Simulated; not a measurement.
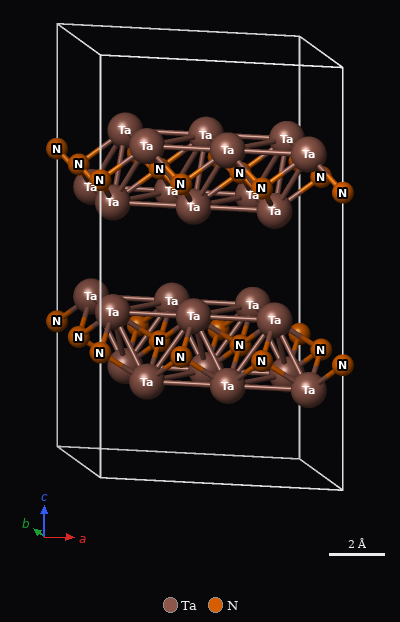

Fig. 1: The structure as given in the input (ball-and-stick view of the 3 × 2 repeat of the cell, with the vacuum cut short, seen slightly off an axis). An atom can appear more than once, as a periodic image.

## Ta2N: geometry relaxation (part 1 of 3)

Ta2N (slab, 6 atoms in the cell), computed with DFT PBE+D3(BJ), scalar-relativistic, plane waves, PAW, PAW set soft_1, no spin polarisation.

The input holds or restrains some coordinates. Forces given for the steps count only the free coordinates.

The input:
```yaml
crystal:
  lattice:
    - [3.0708587544, 0.0, 0.0]
    - [-1.5354293772, 2.6594416927, 0.0]
    - [0.0, 0.0, 22.2140392832]
  atoms:
    - { symbol: Ta, position: [0.3333333333, 0.6666666667, 0.3086795496] }
    - { symbol: Ta, position: [0.6666666667, 0.3333333333, 0.2025745945] }
    - { symbol: "N", position: [0.0, 0.0, 0.2556270721] }
    - { symbol: Ta, position: [0.6666666667, 0.3333333333, 0.5993524687] }
    - { symbol: Ta, position: [0.3333333333, 0.6666666667, 0.4932475135] }
    - { symbol: "N", position: [1.0, 1.0, 0.5462999911] }
basis:
  ecutwfc: 420
kpoints:
  mp_grid: { grid: [12, 12, 1] }
hamiltonian:
  xc: pbe
  pseudopotentials: { kind: paw, paw: { folder: soft_1 } }
  dispersion: d3bj
scf:
  occupations: { method: gaussian, width: 0.1 }
output:
  forces: true
  eigenvalues: true
relax:
  adjacent_minimum: "off"
  f_tol: 0.003
  max_steps: 20
  constraints: [{ site: 1 }, { sites: [0, 2, 3, 4, 5], fix: xy }]
efield:
  axis: 3
  dipole_correction: true
  ramp_width: 0.04
```

Launched with:
```bash
dft run input.yaml --threads 1 --pin off --max-ram 3072MiB --backend cpu --events-out ev --progress --plain --runs-dir out
```

Log:
```
Engine: dft, aarch64-unknown-linux-gnu
Pseudopotentials: kind: paw
Pseudopotential: Ta, paw, valence charge 13, recommended cutoff 420 eV (normal), [file]
Pseudopotential: N, paw, valence charge 5, recommended cutoff 420 eV (normal), [file]
Functional definition: PBE
  parameter kappa = 0.804
  parameter beta = 0.06672455060314922
  exchange = pbe_x(kappa = kappa, mu = beta*pi^2/3)
  correlation = pbe_c(beta = beta)
Crystal: 6 atoms, lattice volume = 181.417 Å³
Basis set: ecut = 420 eV, 3543 PW (Γ), exchange–correlation on 48×48×300 points (8 copies of the dense FFT grid, shifted against one another)
Bands: 38, of which v1, the nominal top of the filled ones, is band 31 counted from 1 (30 counted from 0)
Symmetry: 6 space group operations
k-points: 19 of 144 (time reversal used)
Non-local potential: Ta, projectors of the file, l = 0: 3, l = 1: 2, l = 2: 2, l = 3: 1
Non-local potential: N, projectors of the file, l = 0: 2, l = 1: 2, l = 2: 1
PAW form: soft (Blöchl's): semilocal exchange-correlation on the pseudo side does not see the compensation charge
PAW one-centre angular grid: Ta, 590 points (default); XC on 64 Gauss nodes
PAW one-centre angular grid: N, 110 points (default); XC on 64 Gauss nodes
Initial density: superposition of atomic densities (neutral atoms: chi_scale 0, normalization atom)
Initial wavefunctions: pseudopotential atomic-orbital guess
Functional: x = pbe(κ = 0.804, μ = 0.2195149727645171), c = pbe(β = 0.06672455060314922)
SCF iter   1: F=—  HF=-40506.870677 eV  |F-HF|=—  |Δ(HF+E_count)|=         —  Δρ=8.33e-2  dr2=2.44e1  ethr=3.10e-3  p=-0.000 e·Å  D=-1.77e-8 V/Å  ΔV_dip=0.00 eV  dr2_dipole=3.71e-7  V_vac-E_F(+/−)=6.48/6.48 eV  ⟨swp⟩=8.1  Hψ=3635  notcnv=0
efield: sawtooth ramp at fractional position 0.8810 (placed from the atoms, in the widest stretch of the axis that holds none; the zero of the levels goes with the place), width 0.0400; the density the first Hamiltonian is built on has a dipole p = -0.000 e·Å; the dipole correction subtracts the counter field D = -1.77e-8 V/Å, which shifts the + side's vacuum level by +0.00 eV against the − side's; the planar-averaged density in the ramp window peaks in size at 1.3e-6 e/Å³
preconditioner: auto → LDOS  [metal: Δε(μ)=0.020 eV  Ē_g=6.832 eV  σ=0.100 eV  W_gap=0.11  n_scr=16 (ndim 8)  ℏωp=14.1 eV  f_vac=0.414  D(μ)=6.69/eV (n_scr^D=60)  β→1.0]
SCF iter   2: F=—  HF=-40502.107466 eV  |F-HF|=—  |Δ(HF+E_count)|=    4.76e0  Δρ=2.70e-2  dr2=1.50e0  ethr=3.10e-3  p=-0.000 e·Å  D=-3.51e-4 V/Å  ΔV_dip=0.01 eV  dr2_dipole=3.29e-3  V_vac-E_F(+/−)=5.27/5.26 eV  ⟨swp⟩=3.9  Hψ=1703  notcnv=0  defer=25
SCF iter   3: F=—  HF=-40502.069839 eV  |F-HF|=—  |Δ(HF+E_count)|=   3.76e-2  Δρ=1.13e-2  dr2=3.61e-1  ethr=2.42e-3  p=-0.000 e·Å  D=-4.69e-4 V/Å  ΔV_dip=0.01 eV  dr2_dipole=3.51e-4  V_vac-E_F(+/−)=5.01/5.00 eV  ⟨swp⟩=2.8  Hψ=1346  notcnv=0  defer=25
SCF iter   4: F=—  HF=-40501.969642 eV  |F-HF|=—  |Δ(HF+E_count)|=   1.00e-1  Δρ=2.83e-3  dr2=2.03e-2  ethr=5.83e-4  p=0.000 e·Å  D=1.44e-4 V/Å  ΔV_dip=-0.00 eV  dr2_dipole=1.39e-6  V_vac-E_F(+/−)=4.84/4.85 eV  ⟨swp⟩=3.2  Hψ=1695  notcnv=0  defer=26
SCF iter   5: F=—  HF=-40501.966322 eV  |F-HF|=—  |Δ(HF+E_count)|=   3.32e-3  Δρ=4.98e-4  dr2=3.44e-4  ethr=3.28e-5  p=-0.000 e·Å  D=-2.01e-5 V/Å  ΔV_dip=0.00 eV  dr2_dipole=3.66e-5  V_vac-E_F(+/−)=4.85/4.85 eV  ⟨swp⟩=2.8  Hψ=1289  notcnv=0  defer=26
SCF iter   6: F=—  HF=-40501.966716 eV  |F-HF|=—  |Δ(HF+E_count)|=   3.93e-4  Δρ=1.29e-4  dr2=4.52e-5  ethr=5.55e-7  p=0.000 e·Å  D=3.63e-6 V/Å  ΔV_dip=-0.00 eV  dr2_dipole=3.25e-6  V_vac-E_F(+/−)=4.83/4.83 eV  ⟨swp⟩=3.0  Hψ=1366  notcnv=0  defer=26
SCF iter   7: F=—  HF=-40501.966799 eV  |F-HF|=—  |Δ(HF+E_count)|=   8.34e-5  Δρ=3.11e-5  dr2=2.47e-6  ethr=7.29e-8  p=-0.000 e·Å  D=-1.78e-5 V/Å  ΔV_dip=0.00 eV  dr2_dipole=7.64e-8  V_vac-E_F(+/−)=4.82/4.82 eV  ⟨swp⟩=3.1  Hψ=1416  notcnv=0  defer=26
iter 8 did not close the SCF: its close was put off until two iterations running show no level that it waits for move by more than its bar (scf_convergence_deferred on its scf_iter line)
SCF iter   8: F=-40501.966799 eV  HF=-40501.966799 eV  |F-HF|=7.49e-8  |Δ(HF+E_count)|=   1.40e-7  Δρ=7.63e-6  dr2=1.58e-7  ethr=3.63e-10  p=0.000 e·Å  D=1.86e-6 V/Å  ΔV_dip=-0.00 eV  dr2_dipole=2.09e-9  V_vac-E_F(+/−)=4.82/4.82 eV  ⟨swp⟩=16.9  Hψ=4449  notcnv=0
iter 9 did not close the SCF: its close was put off until two iterations running show no level that it waits for move by more than its bar (scf_convergence_deferred on its scf_iter line)
SCF iter   9: F=-40501.966799 eV  HF=-40501.966799 eV  |F-HF|=2.13e-8  |Δ(HF+E_count)|=   1.52e-7  Δρ=2.84e-6  dr2=3.68e-8  ethr=2.55e-10  p=-0.000 e·Å  D=-3.96e-6 V/Å  ΔV_dip=0.00 eV  dr2_dipole=3.92e-10  V_vac-E_F(+/−)=4.82/4.82 eV  ⟨swp⟩=3.1  Hψ=2953  notcnv=0
SCF iter  10: F=-40501.966799 eV  HF=-40501.966799 eV  |F-HF|=6.18e-10  |Δ(HF+E_count)|=   3.11e-9  Δρ=8.12e-7  dr2=1.81e-9  ethr=5.94e-11  p=0.000 e·Å  D=3.43e-7 V/Å  ΔV_dip=-0.00 eV  dr2_dipole=5.06e-11  V_vac-E_F(+/−)=4.82/4.82 eV  ⟨swp⟩=2.2  Hψ=2368  notcnv=0
SCF 1 converged in 10 iterations: F = -40501.966799 eV  dr2 = 1.81e-9
  greatest PAW one-centre occupation: 0.999 electrons in one spin orbital (limit 2), on the Ta atom at site 3 (counted from 0), in its partial waves of l = 0
relax step   1: F+E_penalty+E_count = -40501.96679924 eV  Δ(F+E_penalty+E_count) = +0.000e0 eV  max|allowed force component| = 7.409e-1 eV/Å  Δτ_max = 0.0000 Å  (10 SCF iters, dr2 threshold 2.25e-7 eV, accepted)
Initial density: handed on by an earlier stage of this run
Initial wavefunctions: those handed on with the density
iter 1 solved again at ethr=1.80e-3 eV; its pass at ethr=3.10e-3 eV (dr2=1.12e0 eV) is discarded
SCF iter   1: F=—  HF=-40502.234837 eV  |F-HF|=—  |Δ(HF+E_count)|=         —  Δρ=1.19e-2  dr2=1.11e0  ethr=1.80e-3  p=0.000 e·Å  D=1.38e-9 V/Å  ΔV_dip=-0.00 eV  dr2_dipole=5.88e-2  V_vac-E_F(+/−)=4.77/4.77 eV  ⟨swp⟩=1.2  Hψ=3025  notcnv=0  defer=16
efield: sawtooth ramp at fractional position 0.8810 (handed on by an earlier solve), width 0.0400; the density the first Hamiltonian is built on has a dipole p = 0.000 e·Å; the dipole correction subtracts the counter field D = 1.38e-9 V/Å, which shifts the + side's vacuum level by -0.00 eV against the − side's; the planar-averaged density in the ramp window peaks in size at 5.0e-6 e/Å³
preconditioner: auto → LDOS  [metal: Δε(μ)=0.026 eV  Ē_g=7.333 eV  σ=0.100 eV  W_gap=0.15  n_scr=16 (ndim 8)  ℏωp=15.1 eV  f_vac=0.426  D(μ)=6.29/eV (n_scr^D=46)  β→1.0]
SCF iter   2: F=—  HF=-40502.178356 eV  |F-HF|=—  |Δ(HF+E_count)|=   5.65e-2  Δρ=3.17e-3  dr2=3.46e-2  ethr=1.78e-3  p=0.003 e·Å  D=3.19e-3 V/Å  ΔV_dip=-0.07 eV  dr2_dipole=6.60e-3  V_vac-E_F(+/−)=4.82/4.89 eV  ⟨swp⟩=2.2  Hψ=1034  notcnv=0  defer=16
SCF iter   3: F=—  HF=-40502.175099 eV  |F-HF|=—  |Δ(HF+E_count)|=   3.26e-3  Δρ=1.17e-3  dr2=9.25e-3  ethr=5.58e-5  p=0.002 e·Å  D=2.06e-3 V/Å  ΔV_dip=-0.05 eV  dr2_dipole=6.03e-4  V_vac-E_F(+/−)=4.79/4.84 eV  ⟨swp⟩=3.3  Hψ=1640  notcnv=0  defer=26
SCF iter   4: F=—  HF=-40502.173857 eV  |F-HF|=—  |Δ(HF+E_count)|=   1.24e-3  Δρ=3.07e-4  dr2=9.14e-4  ethr=1.49e-5  p=0.002 e·Å  D=1.53e-3 V/Å  ΔV_dip=-0.03 eV  dr2_dipole=1.48e-4  V_vac-E_F(+/−)=4.83/4.86 eV  ⟨swp⟩=2.2  Hψ=1053  notcnv=0  defer=26
SCF iter   5: F=—  HF=-40502.173914 eV  |F-HF|=—  |Δ(HF+E_count)|=   5.77e-5  Δρ=1.21e-4  dr2=5.36e-5  ethr=1.47e-6  p=0.001 e·Å  D=9.82e-4 V/Å  ΔV_dip=-0.02 eV  dr2_dipole=2.19e-6  V_vac-E_F(+/−)=4.84/4.86 eV  ⟨swp⟩=2.2  Hψ=976  notcnv=0  defer=26
SCF iter   6: F=-40502.173910 eV  HF=-40502.173912 eV  |F-HF|=1.69e-6  |Δ(HF+E_count)|=   2.45e-6  Δρ=2.64e-5  dr2=3.12e-6  ethr=5.53e-8  p=0.001 e·Å  D=8.73e-4 V/Å  ΔV_dip=-0.02 eV  dr2_dipole=8.02e-10  V_vac-E_F(+/−)=4.84/4.86 eV  ⟨swp⟩=13.5  Hψ=3721  notcnv=0
SCF 2 converged in 6 iterations: F = -40502.173910 eV  dr2 = 3.12e-6
relax step   2: F+E_penalty+E_count = -40502.17391022 eV  Δ(F+E_penalty+E_count) = -2.071e-1 eV  max|allowed force component| = 6.550e-1 eV/Å  Δτ_max = 0.1945 Å  (6 SCF iters, dr2 threshold 3.43e-5 eV, accepted)
SCF iter   1: F=—  HF=-40502.472057 eV  |F-HF|=—  |Δ(HF+E_count)|=         —  Δρ=1.28e-2  dr2=2.00e0  ethr=3.10e-3  p=0.001 e·Å  D=8.74e-4 V/Å  ΔV_dip=-0.02 eV  dr2_dipole=1.43e-1  V_vac-E_F(+/−)=4.85/4.87 eV  ⟨swp⟩=6.0  Hψ=2242  notcnv=0  defer=8
efield: sawtooth ramp at fractional position 0.8810 (handed on by an earlier solve), width 0.0400; the density the first Hamiltonian is built on has a dipole p = 0.001 e·Å; the dipole correction subtracts the counter field D = 8.74e-4 V/Å, which shifts the + side's vacuum level by -0.02 eV against the − side's; the planar-averaged density in the ramp window peaks in size at 4.6e-6 e/Å³
preconditioner: auto → LDOS  [metal: Δε(μ)=0.035 eV  Ē_g=7.327 eV  σ=0.100 eV  W_gap=0.19  n_scr=16 (ndim 8)  ℏωp=15.1 eV  f_vac=0.434  D(μ)=5.76/eV (n_scr^D=34)  β→1.0]
SCF iter   2: F=—  HF=-40502.402595 eV  |F-HF|=—  |Δ(HF+E_count)|=   6.95e-2  Δρ=3.17e-3  dr2=5.01e-2  ethr=3.10e-3  p=0.003 e·Å  D=2.81e-3 V/Å  ΔV_dip=-0.06 eV  dr2_dipole=1.24e-2  V_vac-E_F(+/−)=4.83/4.89 eV  ⟨swp⟩=1.5  Hψ=891  notcnv=0  defer=15
SCF iter   3: F=—  HF=-40502.397838 eV  |F-HF|=—  |Δ(HF+E_count)|=   4.76e-3  Δρ=1.24e-3  dr2=6.74e-3  ethr=8.08e-5  p=0.003 e·Å  D=2.79e-3 V/Å  ΔV_dip=-0.06 eV  dr2_dipole=5.78e-4  V_vac-E_F(+/−)=4.81/4.88 eV  ⟨swp⟩=3.1  Hψ=1504  notcnv=0  defer=23
SCF iter   4: F=—  HF=-40502.396695 eV  |F-HF|=—  |Δ(HF+E_count)|=   1.14e-3  Δρ=2.69e-4  dr2=1.58e-4  ethr=1.09e-5  p=0.002 e·Å  D=2.07e-3 V/Å  ΔV_dip=-0.05 eV  dr2_dipole=4.01e-6  V_vac-E_F(+/−)=4.84/4.89 eV  ⟨swp⟩=2.2  Hψ=1160  notcnv=0  defer=21
SCF iter   5: F=—  HF=-40502.396714 eV  |F-HF|=—  |Δ(HF+E_count)|=   1.97e-5  Δρ=9.29e-5  dr2=3.03e-5  ethr=2.54e-7  p=0.002 e·Å  D=1.67e-3 V/Å  ΔV_dip=-0.04 eV  dr2_dipole=2.49e-6  V_vac-E_F(+/−)=4.85/4.88 eV  ⟨swp⟩=3.0  Hψ=1424  notcnv=0  defer=21
SCF iter   6: F=-40502.396719 eV  HF=-40502.396721 eV  |F-HF|=2.73e-6  |Δ(HF+E_count)|=   7.23e-6  Δρ=4.10e-5  dr2=5.48e-6  ethr=4.32e-8  p=0.001 e·Å  D=1.40e-3 V/Å  ΔV_dip=-0.03 eV  dr2_dipole=9.57e-7  V_vac-E_F(+/−)=4.85/4.89 eV  ⟨swp⟩=13.2  Hψ=3592  notcnv=0
SCF 3 converged in 6 iterations: F = -40502.396719 eV  dr2 = 5.48e-6
relax step   3: F+E_penalty+E_count = -40502.39671874 eV  Δ(F+E_penalty+E_count) = -2.228e-1 eV  max|allowed force component| = 6.065e-1 eV/Å  Δτ_max = 0.1947 Å  (6 SCF iters, dr2 threshold 2.68e-5 eV, accepted)
SCF iter   1: F=—  HF=-40502.752986 eV  |F-HF|=—  |Δ(HF+E_count)|=         —  Δρ=1.38e-2  dr2=2.65e0  ethr=3.10e-3  p=0.001 e·Å  D=1.40e-3 V/Å  ΔV_dip=-0.03 eV  dr2_dipole=2.58e-1  V_vac-E_F(+/−)=4.90/4.93 eV  ⟨swp⟩=5.9  Hψ=2216  notcnv=0  defer=7
efield: sawtooth ramp at fractional position 0.8810 (handed on by an earlier solve), width 0.0400; the density the first Hamiltonian is built on has a dipole p = 0.001 e·Å; the dipole correction subtracts the counter field D = 1.40e-3 V/Å, which shifts the + side's vacuum level by -0.03 eV against the − side's; the planar-averaged density in the ramp window peaks in size at 5.1e-6 e/Å³
preconditioner: auto → LDOS  [metal: Δε(μ)=0.035 eV  Ē_g=7.288 eV  σ=0.100 eV  W_gap=0.19  n_scr=16 (ndim 8)  ℏωp=15.1 eV  f_vac=0.443  D(μ)=4.60/eV (n_scr^D=14)  β→1.0]
SCF iter   2: F=—  HF=-40502.672919 eV  |F-HF|=—  |Δ(HF+E_count)|=   8.01e-2  Δρ=5.16e-3  dr2=3.88e-1  ethr=3.10e-3  p=0.003 e·Å  D=2.96e-3 V/Å  ΔV_dip=-0.07 eV  dr2_dipole=1.05e-1  V_vac-E_F(+/−)=4.87/4.93 eV  ⟨swp⟩=2.0  Hψ=957  notcnv=0  defer=19
SCF iter   3: F=—  HF=-40502.657172 eV  |F-HF|=—  |Δ(HF+E_count)|=   1.57e-2  Δρ=1.46e-3  dr2=1.06e-2  ethr=6.25e-4  p=0.004 e·Å  D=4.00e-3 V/Å  ΔV_dip=-0.09 eV  dr2_dipole=7.47e-4  V_vac-E_F(+/−)=4.85/4.94 eV  ⟨swp⟩=2.2  Hψ=1008  notcnv=0  defer=26
SCF iter   4: F=—  HF=-40502.654947 eV  |F-HF|=—  |Δ(HF+E_count)|=   2.23e-3  Δρ=4.81e-4  dr2=7.97e-4  ethr=1.71e-5  p=0.003 e·Å  D=2.51e-3 V/Å  ΔV_dip=-0.06 eV  dr2_dipole=4.06e-7  V_vac-E_F(+/−)=4.89/4.95 eV  ⟨swp⟩=2.9  Hψ=1317  notcnv=0  defer=25
SCF iter   5: F=—  HF=-40502.654929 eV  |F-HF|=—  |Δ(HF+E_count)|=   1.76e-5  Δρ=1.52e-4  dr2=5.61e-5  ethr=1.61e-7  p=0.002 e·Å  D=2.07e-3 V/Å  ΔV_dip=-0.05 eV  dr2_dipole=4.88e-7  V_vac-E_F(+/−)=4.90/4.94 eV  ⟨swp⟩=12.3  Hψ=4219  notcnv=0
SCF iter   6: F=-40502.654959 eV  HF=-40502.654961 eV  |F-HF|=2.02e-6  |Δ(HF+E_count)|=   3.20e-5  Δρ=4.94e-5  dr2=5.26e-6  ethr=9.05e-8  p=0.002 e·Å  D=1.64e-3 V/Å  ΔV_dip=-0.04 eV  dr2_dipole=2.42e-8  V_vac-E_F(+/−)=4.90/4.94 eV  ⟨swp⟩=8.1  Hψ=2877  notcnv=0
SCF 4 converged in 6 iterations: F = -40502.654959 eV  dr2 = 5.26e-6
relax step   4: F+E_penalty+E_count = -40502.65495896 eV  Δ(F+E_penalty+E_count) = -2.582e-1 eV  max|allowed force component| = 6.702e-1 eV/Å  Δτ_max = 0.1949 Å  (6 SCF iters, dr2 threshold 1.00e-4 eV, accepted)
```

Cost: a run of the PBE+D3(BJ) relaxation behind this (6 atoms in its input) took 1.8 min on one thread of Arm Neoverse V2, with a peak memory of 0.42 GiB. The host was shared, so the time is rough. The program was a development build.
